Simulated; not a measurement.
**Nudged elastic band of NiSi20H8 (part 1 of 3)**

- system: NiSi20H8 (slab, 29 atoms in the cell)
- method: DFT PBE, scalar-relativistic, plane waves, PAW, PAW set soft_1, spin-polarised

The run did not end well. One setting was made poor on purpose. The input holds or restrains some coordinates. It belongs to a series of runs on one base structure; here: band between the two ends. Figures and captions count atoms from 1; the log counts them from 0 in places.

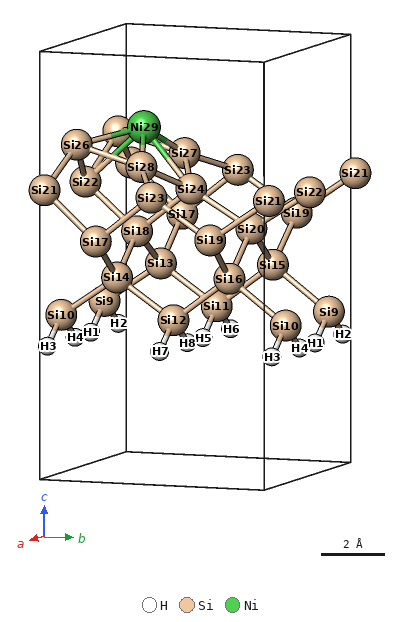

Fig. 1: The structure as given in the input (ball-and-stick view of the cell of the calculation, with the vacuum cut short, seen slightly off an axis; atoms are numbered from 1 in the order of the input). An atom can appear more than once, as a periodic image.

The input
```yaml
crystal:
  lattice:
    - [7.67918, 0.0, 0.0]
    - [0.0, 7.67918, 0.0]
    - [0.0, 0.0, 19.2555]
  atoms:
    - { symbol: H, position: [0.409392, 0.0, 0.0519332] }
    - { symbol: H, position: [0.090608, 0.0, 0.0519332] }
    - { symbol: H, position: [0.909392, 0.0, 0.0519332] }
    - { symbol: H, position: [0.590608, 0.0, 0.0519332] }
    - { symbol: H, position: [0.409392, 0.5, 0.0519332] }
    - { symbol: H, position: [0.090608, 0.5, 0.0519332] }
    - { symbol: H, position: [0.909392, 0.5, 0.0519332] }
    - { symbol: H, position: [0.590608, 0.5, 0.0519332] }
    - { symbol: Si, position: [0.25, 0.0, 0.0968814] }
    - { symbol: Si, position: [0.75, 0.0, 0.0968814] }
    - { symbol: Si, position: [0.25, 0.5, 0.0968814] }
    - { symbol: Si, position: [0.75, 0.5, 0.0968814] }
    - { symbol: Si, position: [0.24668815, 0.24995318, 0.16389018] }
    - { symbol: Si, position: [0.75330312, 0.24994996, 0.16389144] }
    - { symbol: Si, position: [0.2486226, 0.75000402, 0.17071603] }
    - { symbol: Si, position: [0.75138528, 0.75001439, 0.17071969] }
    - { symbol: Si, position: [-5.73e-06, 0.25027962, 0.23545123] }
    - { symbol: Si, position: [0.49999565, 0.2413964, 0.22914387] }
    - { symbol: Si, position: [1.261e-05, 0.76015097, 0.24636862] }
    - { symbol: Si, position: [0.49999888, 0.75080745, 0.2427104] }
    - { symbol: Si, position: [3.13e-05, 0.02174748, 0.31697988] }
    - { symbol: Si, position: [0.4999428, 0.01156916, 0.30807985] }
    - { symbol: Si, position: [7.15e-06, 0.49786392, 0.31324469] }
    - { symbol: Si, position: [0.50000437, 0.48301939, 0.304612] }
    - { symbol: Si, position: [0.26083424, 0.0648691, 0.38191752] }
    - { symbol: Si, position: [0.73914762, 0.06487958, 0.38185542] }
    - { symbol: Si, position: [0.25009364, 0.35698908, 0.35035234] }
    - { symbol: Si, position: [0.7499124, 0.35701208, 0.35036358] }
    - { symbol: Ni, position: [0.50001199, 0.27169961, 0.40378826] }
magnetization:
  spin_polarized: true
basis:
  ecutwfc: 420.0
kpoints:
  mp_grid: { grid: [1, 1, 1] }
hamiltonian:
  xc: pbe
  pseudopotentials: { kind: paw, paw: { folder: soft_1 } }
scf:
  occupations: { method: gaussian, width: 0.05 }
  lower_state_search: "off"
  max_iter: 86
neb:
  images: 3
  f_tol: 0.05
  max_iterations: 29
  order_check: false
  constraints: [{ sites: [0, 1, 2, 3, 4, 5, 6, 7, 8, 9, 10, 11] }]
  final_atoms:
    - { symbol: H, position: [0.409392, 0.0, 0.0519332] }
    - { symbol: H, position: [0.090608, 0.0, 0.0519332] }
    - { symbol: H, position: [0.909392, 0.0, 0.0519332] }
    - { symbol: H, position: [0.590608, 0.0, 0.0519332] }
    - { symbol: H, position: [0.409392, 0.5, 0.0519332] }
    - { symbol: H, position: [0.090608, 0.5, 0.0519332] }
    - { symbol: H, position: [0.909392, 0.5, 0.0519332] }
    - { symbol: H, position: [0.590608, 0.5, 0.0519332] }
    - { symbol: Si, position: [0.25, 0.0, 0.0968814] }
    - { symbol: Si, position: [0.75, 0.0, 0.0968814] }
    - { symbol: Si, position: [0.25, 0.5, 0.0968814] }
    - { symbol: Si, position: [0.75, 0.5, 0.0968814] }
    - { symbol: Si, position: [0.2533031, 0.24994996, 0.16389144] }
    - { symbol: Si, position: [0.74668813, 0.24995318, 0.16389018] }
    - { symbol: Si, position: [0.25138526, 0.75001439, 0.17071969] }
    - { symbol: Si, position: [0.74862258, 0.75000402, 0.17071603] }
    - { symbol: Si, position: [-4.37e-06, 0.2413964, 0.22914387] }
    - { symbol: Si, position: [0.49999425, 0.25027962, 0.23545123] }
    - { symbol: Si, position: [-1.14e-06, 0.75080745, 0.2427104] }
    - { symbol: Si, position: [0.50001259, 0.76015097, 0.24636862] }
    - { symbol: Si, position: [-5.722e-05, 0.01156916, 0.30807985] }
    - { symbol: Si, position: [0.50003128, 0.02174748, 0.31697988] }
    - { symbol: Si, position: [4.35e-06, 0.48301939, 0.304612] }
    - { symbol: Si, position: [0.50000713, 0.49786392, 0.31324469] }
    - { symbol: Si, position: [0.2391476, 0.06487958, 0.38185542] }
    - { symbol: Si, position: [0.76083422, 0.0648691, 0.38191752] }
    - { symbol: Si, position: [0.24991238, 0.35701208, 0.35036358] }
    - { symbol: Si, position: [0.75009362, 0.35698908, 0.35035234] }
    - { symbol: Ni, position: [1.00001197, 0.27169961, 0.40378826] }
```

Run as:
```bash
dft run input.yaml --threads 4 --pin off --max-ram 10240MiB --backend cpu --events-out ev --progress --plain --runs-dir out
```

What the program printed
```
Warning: neb: disabling space-group detection — the band's intermediate images generally break the endpoint symmetry, so no spatial operation reduces the k-mesh or symmetrises the density, except that a semilocal band can use its path's symmetry ahead of convergence; time reversal is kept, so that k and −k are solved as one point where they differ and the mesh holds both, and exact exchange and, on two spinor components, a DFT+U term hold to it where the run has them: on two components no moment then forms, and a state that bears one, which a typed moment (crystal.atoms[].spin; refused beside efield: under a hybrid functional) reaches, can lie lower, under hf by electronvolts; crystal.symmetry.detect: false (a key that needs symmetry detection or time reversal refuses this as the deck is read) with time_reversal: false beside it drops time reversal too
Engine: dft, aarch64-unknown-linux-gnu
Pseudopotentials: kind: paw
Pseudopotential: H, paw, valence charge 1, recommended cutoff 420 eV (normal), [file]
Pseudopotential: Si, paw, valence charge 4, recommended cutoff 420 eV (normal), [file]
Pseudopotential: Ni, paw, valence charge 18, recommended cutoff 420 eV (normal), [file]
Functional definition: PBE
  parameter kappa = 0.804
  parameter beta = 0.06672455060314922
  exchange = pbe_x(kappa = kappa, mu = beta*pi^2/3)
  correlation = pbe_c(beta = beta)
parallel-image band execution: 3 concurrent image workers
NEB image 0
Crystal: 29 atoms, lattice volume = 1135.493 Å³
Basis set: ecut = 420 eV, 22197 PW (Γ), exchange–correlation on 108×108×270 points (8 copies of the dense FFT grid, shifted against one another)
Bands: 82, of which v1, the nominal top of the filled ones, is band 53 counted from 1 (52 counted from 0)
Symmetry: 1 space group operations
k-points: 1
Non-local potential: H, projectors of the file, l = 0: 2, l = 1: 1
Non-local potential: Si, projectors of the file, l = 0: 2, l = 1: 2, l = 2: 1
Non-local potential: Ni, projectors of the file, l = 0: 3, l = 1: 2, l = 2: 3, l = 3: 1
PAW form: soft (Blöchl's): semilocal exchange-correlation on the pseudo side does not see the compensation charge
PAW one-centre angular grid: H, 110 points (default); XC on 64 Gauss nodes
PAW one-centre angular grid: Si, 110 points (default); XC on 64 Gauss nodes
PAW one-centre angular grid: Ni, 590 points (default); XC on 64 Gauss nodes
Initial density: superposition of atomic densities (neutral atoms: chi_scale 0, normalization atom)
Initial wavefunctions: pseudopotential atomic-orbital guess
Functional: x = pbe(κ = 0.804, μ = 0.2195149727645171), c = pbe(β = 0.06672455060314922)
SCF iter   1: F=—  HF=-18676.453146 eV  |F-HF|=—  |Δ(HF+E_count)|=         —  Δρ=2.69e-2 (↑2.69e-2 ↓2.69e-2)  dr2=3.62e1  dr2_m=0.00e0  M=0.000 μB ∫|m|=0.000 μB  β_m=0.30  ethr=3.10e-3  ⟨swp⟩=9.0  Hψ=525  notcnv=0  defer=14
preconditioner: auto → Resta (q_TF=auto, 1.838 Å⁻¹)  ε∞=2.8  [insulator: Δε(μ)=1.125 eV  Ē_g=8.075 eV  σ=0.050 eV  W_gap=1.00  n_scr=118 (ndim 8)  ℏωp=10.9 eV  f_vac=0.491  D(μ)=0.00/eV (n_scr^D=0)  ε∞_Penn≈2.8  vacuum switching on, ρ_ref=4.7e-3 e/Å³]
spin=Collinear: Resta preconditioning applied to the charge; magnetization (m = ρ↑ − ρ↓) channel mixes plain (no charge-response kernel on spin).
SCF iter   2: F=—  HF=-18675.286845 eV  |F-HF|=—  |Δ(HF+E_count)|=    1.17e0  Δρ=6.84e-2 (↑6.84e-2 ↓6.84e-2)  dr2=2.18e2  dr2_m=0.00e0  M=0.000 μB ∫|m|=0.000 μB  β_m=0.13  ethr=3.10e-3  ⟨swp⟩=5.0  Hψ=175  notcnv=0  defer=23  recentre
SCF iter   3: F=—  HF=-18674.499364 eV  |F-HF|=—  |Δ(HF+E_count)|=   7.87e-1  Δρ=2.54e-2 (↑2.54e-2 ↓2.54e-2)  dr2=3.07e1  dr2_m=0.00e0  M=0.000 μB ∫|m|=0.000 μB  β_m=0.04  ethr=3.10e-3  ⟨swp⟩=4.0  Hψ=189  notcnv=0  defer=23
SCF iter   4: F=—  HF=-18672.242900 eV  |F-HF|=—  |Δ(HF+E_count)|=    2.26e0  Δρ=1.94e-2 (↑1.94e-2 ↓1.94e-2)  dr2=1.89e1  dr2_m=0.00e0  M=0.000 μB ∫|m|=0.000 μB  β_m=0.06  ethr=3.10e-3  ⟨swp⟩=2.0  Hψ=117  notcnv=0  defer=23
SCF iter   5: F=—  HF=-18669.642531 eV  |F-HF|=—  |Δ(HF+E_count)|=    2.60e0  Δρ=9.72e-3 (↑9.72e-3 ↓9.72e-3)  dr2=5.14e0  dr2_m=0.00e0  M=0.000 μB ∫|m|=0.000 μB  β_m=0.27  ethr=3.10e-3  ⟨swp⟩=3.0  Hψ=125  notcnv=0  defer=23
SCF iter   6: F=—  HF=-18677.543581 eV  |F-HF|=—  |Δ(HF+E_count)|=    7.90e0  Δρ=9.39e-2 (↑9.39e-2 ↓9.39e-2)  dr2=4.90e2  dr2_m=0.00e0  M=0.000 μB ∫|m|=0.000 μB  β_m=0.28  ethr=3.10e-3  ⟨swp⟩=4.0  Hψ=217  notcnv=0  defer=23  recentre
SCF iter   7: F=—  HF=-18669.043734 eV  |F-HF|=—  |Δ(HF+E_count)|=    8.50e0  Δρ=1.86e-2 (↑1.86e-2 ↓1.86e-2)  dr2=1.62e1  dr2_m=0.00e0  M=0.000 μB ∫|m|=0.000 μB  β_m=0.24  ethr=3.10e-3  ⟨swp⟩=3.0  Hψ=109  notcnv=0  defer=23
SCF iter   8: F=—  HF=-18668.641635 eV  |F-HF|=—  |Δ(HF+E_count)|=   4.02e-1  Δρ=6.91e-3 (↑6.91e-3 ↓6.91e-3)  dr2=2.37e0  dr2_m=0.00e0  M=0.000 μB ∫|m|=0.000 μB  β_m=0.31  ethr=3.10e-3  ⟨swp⟩=2.0  Hψ=96  notcnv=0  defer=23
SCF iter   9: F=—  HF=-18668.610116 eV  |F-HF|=—  |Δ(HF+E_count)|=   3.15e-2  Δρ=5.70e-3 (↑5.70e-3 ↓5.70e-3)  dr2=1.61e0  dr2_m=0.00e0  M=0.000 μB ∫|m|=0.000 μB  β_m=0.39  ethr=2.24e-3  ⟨swp⟩=1.0  Hψ=59  notcnv=0  defer=23
SCF iter  10: F=—  HF=-18668.543084 eV  |F-HF|=—  |Δ(HF+E_count)|=   6.70e-2  Δρ=1.61e-3 (↑1.61e-3 ↓1.61e-3)  dr2=1.40e-1  dr2_m=0.00e0  M=0.000 μB ∫|m|=0.000 μB  β_m=0.63  ethr=1.52e-3  ⟨swp⟩=2.0  Hψ=60  notcnv=0  defer=23
SCF iter  11: F=—  HF=-18668.536301 eV  |F-HF|=—  |Δ(HF+E_count)|=   6.78e-3  Δρ=6.63e-4 (↑6.63e-4 ↓6.63e-4)  dr2=2.98e-2  dr2_m=0.00e0  M=0.000 μB ∫|m|=0.000 μB  β_m=0.57  ethr=1.32e-4  ⟨swp⟩=2.0  Hψ=97  notcnv=0  defer=23
SCF iter  12: F=—  HF=-18668.534911 eV  |F-HF|=—  |Δ(HF+E_count)|=   1.39e-3  Δρ=1.19e-4 (↑1.19e-4 ↓1.19e-4)  dr2=1.18e-3  dr2_m=0.00e0  M=0.000 μB ∫|m|=0.000 μB  β_m=0.55  ethr=2.81e-5  ⟨swp⟩=2.0  Hψ=84  notcnv=0  defer=23
SCF iter  13: F=—  HF=-18668.534809 eV  |F-HF|=—  |Δ(HF+E_count)|=   1.02e-4  Δρ=7.37e-5 (↑7.37e-5 ↓7.37e-5)  dr2=5.57e-4  dr2_m=0.00e0  M=0.000 μB ∫|m|=0.000 μB  β_m=0.62  ethr=1.11e-6  ⟨swp⟩=2.0  Hψ=108  notcnv=0  defer=23
SCF iter  14: F=—  HF=-18668.534744 eV  |F-HF|=—  |Δ(HF+E_count)|=   6.50e-5  Δρ=3.08e-5 (↑3.08e-5 ↓3.08e-5)  dr2=6.50e-5  dr2_m=0.00e0  M=0.000 μB ∫|m|=0.000 μB  β_m=0.59  ethr=5.26e-7  ⟨swp⟩=2.0  Hψ=84  notcnv=0  defer=23
SCF iter  15: F=—  HF=-18668.534493 eV  |F-HF|=—  |Δ(HF+E_count)|=   2.51e-4  Δρ=1.23e-5 (↑1.23e-5 ↓1.23e-5)  dr2=2.04e-5  dr2_m=0.00e0  M=0.000 μB ∫|m|=0.000 μB  β_m=0.56  ethr=6.13e-8  ⟨swp⟩=2.0  Hψ=85  notcnv=0  defer=23
SCF iter  16: F=—  HF=-18668.534491 eV  |F-HF|=—  |Δ(HF+E_count)|=   1.92e-6  Δρ=4.36e-6 (↑4.36e-6 ↓4.36e-6)  dr2=8.40e-7  dr2_m=0.00e0  M=0.000 μB ∫|m|=0.000 μB  β_m=0.62  ethr=1.92e-8  ⟨swp⟩=2.0  Hψ=84  notcnv=0  defer=23
SCF iter  17: F=—  HF=-18668.534491 eV  |F-HF|=—  |Δ(HF+E_count)|=   1.51e-7  Δρ=2.22e-6 (↑2.22e-6 ↓2.22e-6)  dr2=2.41e-7  dr2_m=0.00e0  M=0.000 μB ∫|m|=0.000 μB  β_m=0.62  ethr=7.93e-10  ⟨swp⟩=2.0  Hψ=101  notcnv=0  defer=23
SCF iter  18: F=-18668.534491 eV  HF=-18668.534491 eV  |F-HF|=4.79e-8  |Δ(HF+E_count)|=   9.99e-9  Δρ=1.21e-6 (↑1.21e-6 ↓1.21e-6)  dr2=5.94e-8  dr2_m=0.00e0  M=0.000 μB ∫|m|=0.000 μB  ethr=9.43e-11  ⟨swp⟩=4.0  Hψ=236  notcnv=0
SCF 1 converged in 18 iterations: F = -18668.534491 eV  dr2 = 5.94e-8
  greatest PAW one-centre occupation: 1.001 electrons in one spin orbital (limit 2), on the Ni atom at site 28 (counted from 0), in its partial waves of l = 1
NSCF: frozen V_eff on 1 k-points
NEB image 4
```

Run time: the PBE path search behind this (29 atoms in its input) lasted 6.1 min of wall time on 4 threads of Arm Neoverse V1, with a peak memory of 2.3 GiB. The host was shared, so the time is rough. The program was a development build.
